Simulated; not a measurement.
A series of calculations on SiN₂H₈O

## 1. Relaxation

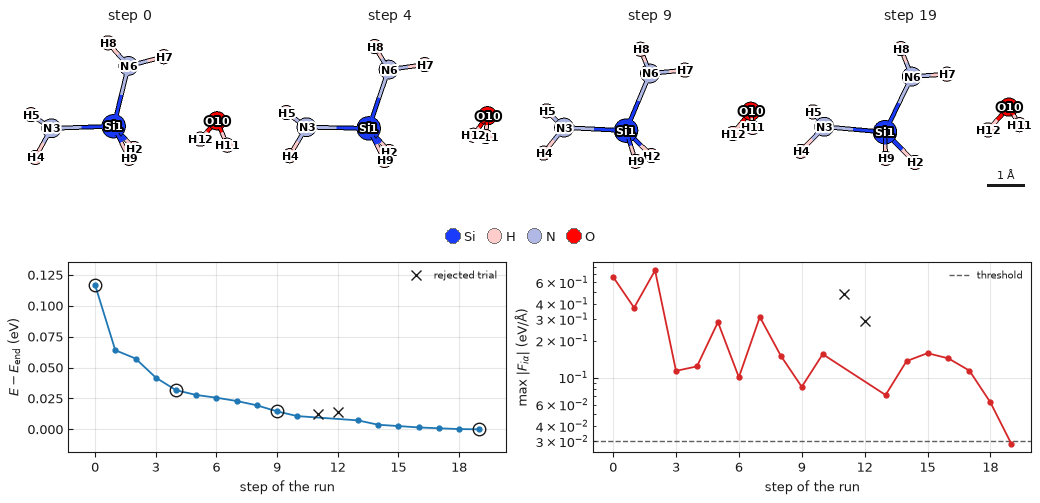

Frames of a relaxation of SiN2H8O, marked on the history of the run. The picture is a ball-and-stick view, seen face on.

The run was meant to prepare an end point of a later path (reaction) calculation, from a guessed geometry; whether the relaxed structure still is that end point isn't judged here.

Method: RKS PBE0-D4/6-31G*. (no spin polarisation; force threshold 0.03 eV/Å; at most 50 steps)

Describe the path.

The energy falls by 0.117 eV in 17 accepted moves (19 points after the start). Largest force component: 0.67 eV/Å at the start, 0.029 eV/Å at the end. The line search rejected the trial steps at points 11, 12 of the run, counted from 0. The atom that moves furthest after the best rigid fit is H9 (0.80 Å). By element the largest moves are H 0.80 Å, O 0.69 Å, Si 0.41 Å, N 0.36 Å. Among the contacts that change: Si1–H2 1.477 → 1.507 Å, O10–H12 0.984 → 0.968 Å, Si1–N3 1.727 → 1.721 Å, Si1–N6 1.717 → 1.711 Å. Among the angles between lasting bonds that change: H2–Si1–N6 108.0° → 102.7°, N3–Si1–N6 105.7° → 109.3°, H2–Si1–N3 114.2° → 117.6°. Among other motions, groups turn about Si1–N6 by about 30°. Cost: 75 s on 1 thread of Arm Neoverse V1, with other jobs on the host, peak memory 0.15 GiB. From step 0 to 4: H12 moves most (0.38 Å), energy −0.085 eV. From step 4 to 9: H11 moves most (0.33 Å), energy −0.017 eV. From step 9 to 19: H2 moves most (0.41 Å), energy −0.015 eV.

## 2. Relaxation

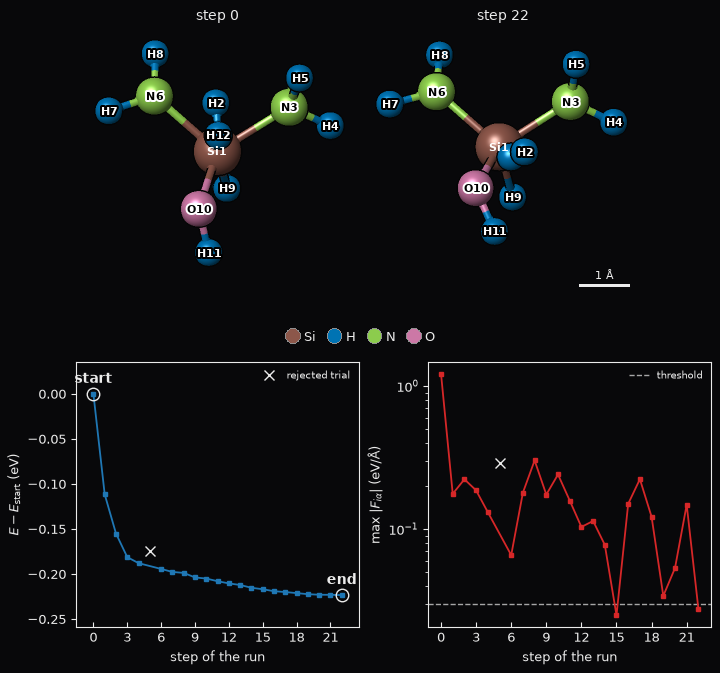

First and last geometry of a relaxation of SiN₂H₈O, with the history of the run. The picture is a ball-and-stick view, seen at a tilt.

The run was meant to prepare an end point of a later path (reaction) calculation, from a guessed geometry; whether the relaxed structure still is that end point isn't judged here.

Theory: RKS PBE0-D4/6-31G* in the program. Settings: no spin polarisation; force threshold 0.03 eV/Å; at most 50 steps.

**Read the history and describe the run.**

It converged. Over 21 accepted moves (22 points after the start) the energy falls by 0.223 eV. Largest force component: 1.2 eV/Å at the start, 0.028 eV/Å at the end. The line search rejected the trial step at point 5 of the run, counted from 0. The forces were under the threshold at step 15 (counted from 0), but the run went on from there. H2 moves most after the best rigid fit: 1.98 Å. By element the largest moves are H 1.98 Å, N 0.53 Å, O 0.45 Å, Si 0.24 Å. Some distances before and after: H2–H12 0.709 → 0.747 Å, Si1–O10 1.675 → 1.670 Å.

Limits of the set-up: the start holds two separate molecules, 2.2 Å apart at their closest, whose relative position is a soft coordinate.

## 3. Path

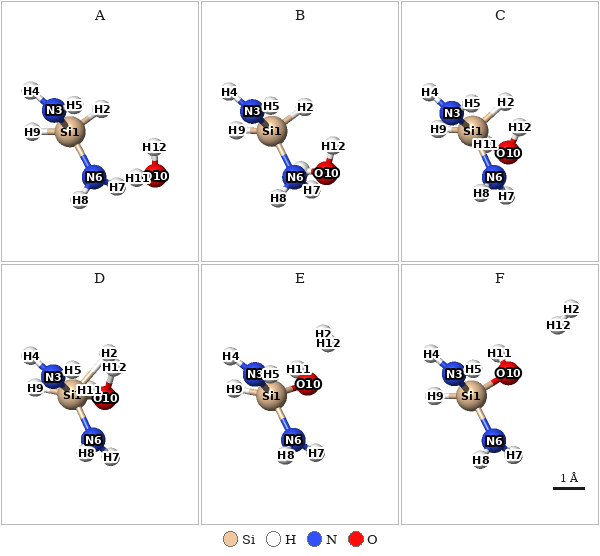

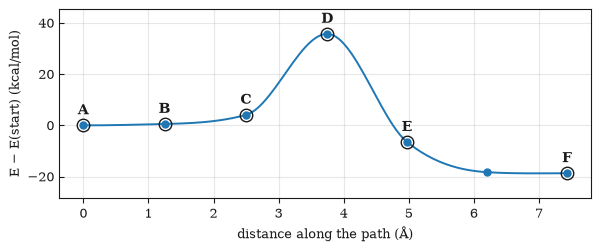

A search for the minimum-energy path of SiN2H8O by the nudged elastic band. Images are numbered from 0 (start) to 6 (end). Frames A to F are images 0, 1, 2, 3, 4, 6. The picture is a ball-and-stick view, seen from a free direction.

All numbers below come from an electronic-structure code, RKS PBE0-D4/6-31G*. Set-up: 5 movable images; climbing image; force threshold 0.03 eV/Å; iteration limit 60; starting path through a guess of the saddle point.

Question: What happens along the path, and what is the barrier?

Answer: Breaking: O10–H12 (0.97 → 1.26 at the top → 2.48 Å), Si1–H2 (1.51 → 1.80 at the top → 4.37 Å). Forming: H2–H12 (2.30 → 0.99 at the top → 0.75 Å), Si1–O10 (3.67 → 1.93 at the top → 1.67 Å). The highest point, image 3, lies 35.7 kcal/mol above the start and 54.4 kcal/mol above the end; the end is at −18.7 kcal/mol relative to the start. The band converged in 18 iterations. The largest component of the band force went from 5.5 to 0.021 eV/Å. The climbing image converged on the top of the path. Its vibrational analysis gives one imaginary mode (1276i cm⁻¹), as a transition state must have.

Cost: 5.5 min on 1 thread of Arm Neoverse V1, with other jobs on the host, peak memory 0.15 GiB.
